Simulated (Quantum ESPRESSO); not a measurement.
# Carriers in Cd2SeS (invented, CuAu-ordered zincblende type), part 2 of 7

Aim: where do the bands of Cd2SeS (invented, CuAu-ordered zincblende type) have their extrema, how heavy are electrons and holes, and what Seebeck coefficient follows?

Quantum ESPRESSO 7.5; DFT PBE, scalar-relativistic, plane waves, GBRV ultrasoft pseudopotentials.

So far, gap on the ground-state mesh (eV): step 2 (a first look on a coarse mesh) 0.798.

## (3) Relaxing the structure

Gaps and masses hang on the geometry, which is therefore relaxed at this level first.

relax.in reads:

```
&CONTROL
  calculation   = 'vc-relax'
  prefix        = 'x'
  outdir        = './tmp'
  pseudo_dir    = './pseudo'
  tprnfor       = .true.
  tstress       = .true.
  forc_conv_thr = 2.0d-05
  etot_conv_thr = 1.0d-07
  nstep         = 40
/
&SYSTEM
  ibrav       = 0
  nat         = 4
  ntyp        = 3
  ecutwfc     = 40.0
  ecutrho     = 240.0
  occupations = 'fixed'
  nbnd        = 20
/
&ELECTRONS
  conv_thr         = 1.0d-11
  mixing_beta      = 0.7
  electron_maxstep = 100
/
&IONS
/
&CELL
  press_conv_thr = 0.1
/
ATOMIC_SPECIES
 S      32.0600  S.upf
 Se     78.9710  Se.upf
 Cd    112.4140  Cd.upf
CELL_PARAMETERS angstrom
     4.237620000    0.000000000    0.000000000
     0.000000000    4.237620000    0.000000000
     0.000000000    0.000000000    5.992900000
ATOMIC_POSITIONS crystal
 S      0.000000000   0.000000000   0.000000000
 Se     0.500000000   0.500000000   0.500000000
 Cd     0.000000000   0.500000000   0.250000000
 Cd     0.500000000   0.000000000   0.750000000
K_POINTS automatic
 6 6 4 0 0 0
```

Launch:

```bash
> OMP_NUM_THREADS=1 mpirun -n 4 pw.x -nk 4 -in relax.in > relax.out
```

Output:

```text
[banner, memory and clock lines left out]
Program PWSCF v.7.5

     Message from routine setup:
     using ibrav=0 with symmetry is DISCOURAGED, use correct ibrav instead

     G-vector sticks info

     bravais-lattice index     =            0
     lattice parameter (alat)  =       8.0079  a.u.
     unit-cell volume          =     726.2358 (a.u.)^3
     number of atoms/cell      =            4
     number of atomic types    =            3
     number of electrons       =        36.00
     number of Kohn-Sham states=           20
     kinetic-energy cutoff     =      40.0000  Ry
     charge density cutoff     =     240.0000  Ry
     scf convergence threshold =      1.0E-11
     mixing beta               =       0.7000
     number of iterations used =            8  plain     mixing
     energy convergence thresh.=      1.0E-07
     force convergence thresh. =      2.0E-05
     press convergence thresh. =      1.0E-01
     Exchange-correlation= SLA  PW   PBE  PBE
                           (   1   4   3   4   0   0   0)
     nstep                     =           40

     celldm(1)=   8.007941  celldm(2)=   0.000000  celldm(3)=   0.000000
     celldm(4)=   0.000000  celldm(5)=   0.000000  celldm(6)=   0.000000

     crystal axes: (cart. coord. in units of alat)
               a(1) = (   1.000000   0.000000   0.000000 )
               a(2) = (   0.000000   1.000000   0.000000 )
               a(3) = (   0.000000   0.000000   1.414214 )

     reciprocal axes: (cart. coord. in units 2 pi/alat)
               b(1) = (  1.000000  0.000000  0.000000 )
               b(2) = (  0.000000  1.000000  0.000000 )
               b(3) = (  0.000000  0.000000  0.707107 )

     PseudoPot. # 1 for S  read from file:
     ./pseudo/S.upf
     Pseudo is Ultrasoft + core correction, Zval =  6.0
     Using radial grid of  907 points,  6 beta functions with:
                l(1) =   0
                l(2) =   0
                l(3) =   1
                l(4) =   1
                l(5) =   2
                l(6) =   2
     Q(r) pseudized with  8 coefficients,  rinner =    1.300   1.300   1.300
                                                       1.300   1.300

     PseudoPot. # 2 for Se read from file:
     ./pseudo/Se.upf
     Pseudo is Ultrasoft + core correction, Zval =  6.0
     Using radial grid of  877 points,  6 beta functions with:
                l(1) =   0
                l(2) =   0
                l(3) =   1
                l(4) =   1
                l(5) =   2
                l(6) =   2
     Q(r) pseudized with  8 coefficients,  rinner =    1.300   1.300   1.300
                                                       1.300   1.300

     PseudoPot. # 3 for Cd read from file:
     ./pseudo/Cd.upf
     Pseudo is Ultrasoft + core correction, Zval = 12.0
     Using radial grid of  889 points,  6 beta functions with:
                l(1) =   0
                l(2) =   0
                l(3) =   1
                l(4) =   1
[...]
Q(r) pseudized with  6 coefficients,  rinner =    1.000   1.000   1.000
                                                       1.000   1.000

     atomic species   valence    mass     pseudopotential
     S                 6.00    32.06000     S ( 1.00)
     Se                6.00    78.97100     Se( 1.00)
     Cd               12.00   112.41400     Cd( 1.00)

      8 Sym. Ops. (no inversion) found

   Cartesian axes

     site n.     atom                  positions (alat units)
         1        S      tau(   1) = (   0.0000000   0.0000000   0.0000000  )
         2        Se     tau(   2) = (   0.5000000   0.5000000   0.7071068  )
         3        Cd     tau(   3) = (   0.0000000   0.5000000   0.3535534  )
         4        Cd     tau(   4) = (   0.5000000   0.0000000   1.0606602  )

     number of k points=    30
                       cart. coord. in units 2pi/alat
        k(    1) = (   0.0000000   0.0000000   0.0000000), wk =   0.0138889
        k(    2) = (   0.0000000   0.0000000   0.1767767), wk =   0.0277778
        k(    3) = (   0.0000000   0.0000000  -0.3535534), wk =   0.0138889
        k(    4) = (   0.0000000   0.1666667   0.0000000), wk =   0.0555556
        k(    5) = (   0.0000000   0.1666667   0.1767767), wk =   0.1111111
        k(    6) = (   0.0000000   0.1666667  -0.3535534), wk =   0.0555556
        k(    7) = (   0.0000000   0.3333333   0.0000000), wk =   0.0555556
        k(    8) = (   0.0000000   0.3333333   0.1767767), wk =   0.1111111
        k(    9) = (   0.0000000   0.3333333  -0.3535534), wk =   0.0555556
        k(   10) = (   0.0000000  -0.5000000   0.0000000), wk =   0.0277778
        k(   11) = (   0.0000000  -0.5000000   0.1767767), wk =   0.0555556
        k(   12) = (   0.0000000  -0.5000000  -0.3535534), wk =   0.0277778
        k(   13) = (   0.1666667   0.1666667   0.0000000), wk =   0.0555556
        k(   14) = (   0.1666667   0.1666667   0.1767767), wk =   0.1111111
        k(   15) = (   0.1666667   0.1666667  -0.3535534), wk =   0.0555556
        k(   16) = (   0.1666667   0.3333333   0.0000000), wk =   0.1111111
[...]
Dense  grid:    45695 G-vectors     FFT dimensions: (  40,  40,  60)

     Smooth grid:    24729 G-vectors     FFT dimensions: (  36,  36,  45)

     Check: negative core charge=   -0.000001

     Initial potential from superposition of free atoms

     starting charge      34.9998, renormalised to      36.0000

     negative rho (up, down):  3.954E-02 0.000E+00
     Starting wfcs are   26 randomized atomic wfcs

     per-process dynamical memory:    73.3 Mb

     Self-consistent Calculation

     iteration #  1     ecut=    40.00 Ry     beta= 0.70
     Davidson diagonalization with overlap
     ethr =  1.00E-02,  avg # of iterations =  2.0

     Threshold (ethr) on eigenvalues was too large:
     Diagonalizing with lowered threshold

     Davidson diagonalization with overlap
     ethr =  5.56E-04,  avg # of iterations =  2.0

     negative rho (up, down):  3.834E-02 0.000E+00

     total energy              =    -297.23478244 Ry
     estimated scf accuracy    <       0.20593689 Ry

     iteration #  2     ecut=    40.00 Ry     beta= 0.70
     Davidson diagonalization with overlap
     ethr =  5.72E-04,  avg # of iterations =  2.0

     negative rho (up, down):  3.948E-02 0.000E+00

     total energy              =    -297.30478443 Ry
     estimated scf accuracy    <       0.11798139 Ry

     iteration #  3     ecut=    40.00 Ry     beta= 0.70
     Davidson diagonalization with overlap
     ethr =  3.28E-04,  avg # of iterations =  2.0

     negative rho (up, down):  3.977E-02 0.000E+00

[...]
k(   30) = (  -0.4945365  -0.4945365  -0.3497338), wk =   0.0138889

     Dense  grid:    47029 G-vectors     FFT dimensions: (  40,  40,  60)

     Smooth grid:    25739 G-vectors     FFT dimensions: (  36,  36,  48)

     Check: negative core charge=   -0.000001

     Initial potential from superposition of free atoms

     starting charge      34.9998, renormalised to      36.0000

[...]
Starting wfcs are   26 randomized atomic wfcs

     per-process dynamical memory:    75.5 Mb

     Self-consistent Calculation

[...]
c_bands:  1 eigenvalues not converged
[...]
total energy              =    -297.33277828 Ry
[...]
iteration #  7     ecut=    40.00 Ry     beta= 0.70
     Davidson diagonalization with overlap
     ethr =  4.34E-08,  avg # of iterations =  2.8

[...]
total energy              =    -297.33278553 Ry
     estimated scf accuracy    <       0.00000150 Ry

     iteration #  8     ecut=    40.00 Ry     beta= 0.70
     Davidson diagonalization with overlap
     ethr =  4.17E-09,  avg # of iterations =  4.7

[...]
total energy              =    -297.33278640 Ry
     estimated scf accuracy    <       0.00000005 Ry

     iteration #  9     ecut=    40.00 Ry     beta= 0.70
     Davidson diagonalization with overlap
     ethr =  1.43E-10,  avg # of iterations =  7.8

     negative rho (up, down):  4.399E-02 0.000E+00

     total energy              =    -297.33278651 Ry
     estimated scf accuracy    <          5.6E-09 Ry

     iteration # 10     ecut=    40.00 Ry     beta= 0.70
     Davidson diagonalization with overlap
     ethr =  1.55E-11,  avg # of iterations =  3.2

     negative rho (up, down):  4.399E-02 0.000E+00

     total energy              =    -297.33278651 Ry
     estimated scf accuracy    <          2.1E-09 Ry

     iteration # 11     ecut=    40.00 Ry     beta= 0.70
     Davidson diagonalization with overlap
     ethr =  5.75E-12,  avg # of iterations =  3.0

     negative rho (up, down):  4.399E-02 0.000E+00

     total energy              =    -297.33278651 Ry
     estimated scf accuracy    <          1.6E-10 Ry

     iteration # 12     ecut=    40.00 Ry     beta= 0.70
     Davidson diagonalization with overlap
     ethr =  4.40E-13,  avg # of iterations =  6.3

     negative rho (up, down):  4.399E-02 0.000E+00

     total energy              =    -297.33278651 Ry
     estimated scf accuracy    <          1.4E-11 Ry

     iteration # 13     ecut=    40.00 Ry     beta= 0.70
     Davidson diagonalization with overlap
     ethr =  1.00E-13,  avg # of iterations =  2.8

     negative rho (up, down):  4.399E-02 0.000E+00

     total energy              =    -297.33278651 Ry
     estimated scf accuracy    <          1.7E-13 Ry

     iteration # 14     ecut=    40.00 Ry     beta= 0.70
     Davidson diagonalization with overlap
     ethr =  1.00E-13,  avg # of iterations =  1.0

     negative rho (up, down):  4.399E-02 0.000E+00

     End of self-consistent calculation

          k = 0.0000 0.0000 0.0000 (  3227 PWs)   bands (ev):

[...]
k = 0.0000 0.0000 0.1749 (  3195 PWs)   bands (ev):

[...]
k = 0.0000 0.0000-0.3497 (  3224 PWs)   bands (ev):

[...]
k =-0.0000 0.1648 0.0000 (  3194 PWs)   bands (ev):

[...]
k =-0.0000 0.1648 0.1749 (  3202 PWs)   bands (ev):

[...]
k =-0.0000 0.1648-0.3497 (  3200 PWs)   bands (ev):

[...]
k =-0.0000 0.3297 0.0000 (  3200 PWs)   bands (ev):

[...]
k =-0.0000 0.3297 0.1749 (  3205 PWs)   bands (ev):

[...]
k =-0.0000 0.3297-0.3497 (  3210 PWs)   bands (ev):

[...]
k = 0.0000-0.4945 0.0000 (  3208 PWs)   bands (ev):

[...]
k = 0.0000-0.4945 0.1749 (  3200 PWs)   bands (ev):

[...]
k = 0.0000-0.4945-0.3497 (  3244 PWs)   bands (ev):

[...]
k = 0.1648 0.1648 0.0000 (  3205 PWs)   bands (ev):

[...]
k = 0.1648 0.1648 0.1749 (  3201 PWs)   bands (ev):

[...]
k = 0.1648 0.1648-0.3497 (  3192 PWs)   bands (ev):

[...]
k = 0.1648 0.3297 0.0000 (  3198 PWs)   bands (ev):

[...]
k = 0.1648 0.3297 0.1749 (  3200 PWs)   bands (ev):

[...]
k = 0.1648 0.3297-0.3497 (  3196 PWs)   bands (ev):

[...]
k = 0.1648-0.4945 0.0000 (  3220 PWs)   bands (ev):

[...]
k = 0.1648-0.4945 0.1749 (  3204 PWs)   bands (ev):

[...]
k = 0.1648-0.4945-0.3497 (  3200 PWs)   bands (ev):

[...]
k = 0.3297 0.3297 0.0000 (  3238 PWs)   bands (ev):

[...]
k = 0.3297 0.3297 0.1749 (  3206 PWs)   bands (ev):

[...]
3.5547   3.6430   8.8189   8.9908

          k = 0.3297 0.3297-0.3497 (  3206 PWs)   bands (ev):

[...]
3.7731   3.7912   9.0360   9.1232

          k = 0.3297-0.4945 0.0000 (  3222 PWs)   bands (ev):

[...]
3.1548   3.3702   8.4619   8.9016

          k = 0.3297-0.4945 0.1749 (  3228 PWs)   bands (ev):

[...]
3.3733   3.4935   8.7386   8.8521

          k = 0.3297-0.4945-0.3497 (  3192 PWs)   bands (ev):

    -6.9397  -6.8786  -2.6606  -2.6478  -2.6276  -2.5941  -2.4607  -2.4587
    -2.4188  -2.4170  -2.0277  -1.9771   1.0256   1.1322   2.6013   2.8477
     3.4124   3.4598   9.2313   9.3967

          k =-0.4945-0.4945 0.0000 (  3176 PWs)   bands (ev):

    -6.9090  -6.8506  -2.6157  -2.6157  -2.5556  -2.5340  -2.5340  -2.5116
    -2.3701  -2.3701  -2.1209  -2.0365   1.0373   1.0373   2.9927   3.1554
     3.1554   3.3010   8.0756   8.4780

          k =-0.4945-0.4945 0.1749 (  3228 PWs)   bands (ev):

    -6.9097  -6.8509  -2.6157  -2.6157  -2.6026  -2.5445  -2.5071  -2.5071
    -2.3880  -2.3880  -2.0412  -1.9804   1.0762   1.0762   2.8574   2.9884
     2.9884   3.0833   8.8451   9.0901

          k =-0.4945-0.4945-0.3497 (  3208 PWs)   bands (ev):

    -6.9103  -6.8512  -2.6394  -2.6157  -2.6157  -2.5721  -2.4621  -2.4621
    -2.4234  -2.4234  -1.9705  -1.9290   1.1205   1.1205   2.7308   2.8252
     2.8252   2.8890   9.8105   9.8105

     highest occupied, lowest unoccupied level (ev):     4.8978    5.5820

!    total energy              =    -297.33278651 Ry
     estimated scf accuracy    <          2.6E-14 Ry

     The total energy is the sum of the following terms:
     one-electron contribution =     -84.46667510 Ry
     hartree contribution      =      68.23696363 Ry
     xc contribution           =    -116.92599583 Ry
     ewald contribution        =    -164.17707920 Ry

     convergence has been achieved in  14 iterations

     negative rho (up, down):  4.399E-02 0.000E+00

     Forces acting on atoms (cartesian axes, Ry/au):

     atom    1 type  1   force =     0.00000000    0.00000000    0.00000000
     atom    2 type  2   force =     0.00000000    0.00000000    0.00000000
     atom    3 type  3   force =     0.00000000    0.00000000    0.00002030
     atom    4 type  3   force =     0.00000000    0.00000000   -0.00002030

     Total force =     0.000029     Total SCF correction =     0.000000

     Computing stress (Cartesian axis) and pressure

     negative rho (up, down):  4.399E-02 0.000E+00
          total   stress  (Ry/bohr**3)                   (kbar)     P=        0.85
   0.00000589   0.00000000   0.00000000            0.87        0.00        0.00
   0.00000000   0.00000589   0.00000000            0.00        0.87        0.00
   0.00000000   0.00000000   0.00000550            0.00        0.00        0.81

     XML data file, charge density, pseudopotentials, collected wavefunctions
```

Wall time 83 s (4 MPI ranks of AMD EPYC 9R14 (Zen 4), shared host); peak memory 0.13 GiB; 5.5 min of CPU time.

The steps of the relaxation:

```csv
step,energy less that of the first step (eV),largest force (eV/Å),volume (Å³)
1,0.0000,0.6246,107.62
2,-0.0265,0.5000,108.75
3,-0.0459,0.3707,109.80
4,-0.0613,0.1878,111.13
5,-0.0648,0.0606,111.81
6,-0.0652,0.0335,111.75
7,-0.0658,0.0050,111.38
8,-0.0658,0.0035,111.24
9,-0.0658,0.0004,111.21
10,-0.0658,0.0003,111.21
11,-0.0711,0.0005,111.21
```

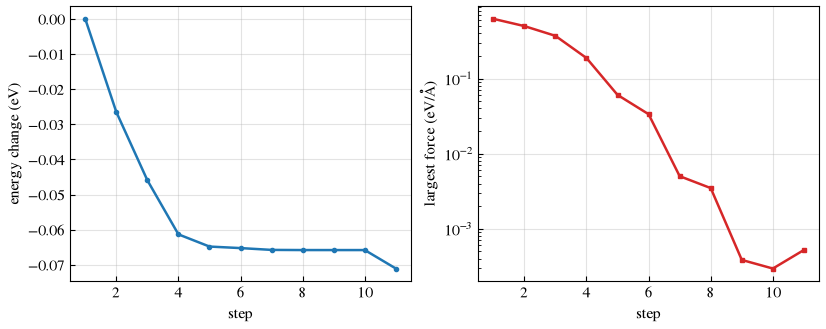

Energy and largest force along the relaxation.

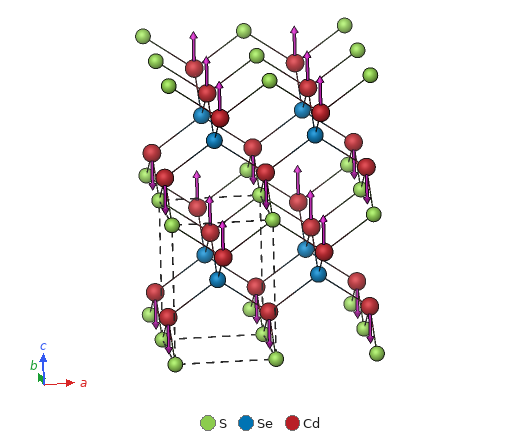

Displacements in the relaxation, exaggerated, measured against the changing cell; the longest in the cell stands for 0.07 Å. 2×2×2 cells are drawn. Some periodic images of atoms are drawn too.

```csv
"conventional cell, symmetrised",before,after,change
a (Å),4.238,4.284,+1.1 %
b (Å),4.238,4.284,+1.1 %
c (Å),5.993,6.058,+1.1 %
volume (Å³/atom),26.90,27.80,+3.3 %
```

The atoms that moved most (Å, as changes of fractional coordinates times the final cell):

```csv
atom,dx,dy,dz,length
Cd4,0.000,0.000,0.073,0.073
Cd3,0.000,0.000,-0.073,0.073
```

The relaxed structure:

```xyz
4
Lattice="4.2844 0.0000 0.0000 0.0000 4.2844 0.0000 0.0000 0.0000 6.0584" Properties=species:S:1:pos:R:3 pbc="T T T"
S     0.0000    0.0000    0.0000
Se    2.1422    2.1422    3.0292
Cd    0.0000    2.1422    1.4421
Cd    2.1422    0.0000    4.6163
```

Numbers from this step:

| Item | Value |
| --- | --- |
| free energy | -4045.4186 eV |
| energy per atom | -1011.3547 eV |
| volume per atom | 27.80 Å³ |
| pressure | 0.085 GPa |
| gap on the ground-state mesh | 0.6842 eV |

The relaxation ends with a largest force of 5.2e-4 eV/Å.

(Continued in part 3 of 7.)

[Launcher and loader lines and one remark on files are left out of these logs.]

[Logs are printed without paths, hosts, clocks, repeated set-up lines and the standing remarks that a program may print on its own settings, such as how far it seeks lower states.]

[Hosts, paths, dates, database ids (printed as entryN), source tags and the programs' standing remarks are cut or masked in the printed files.]
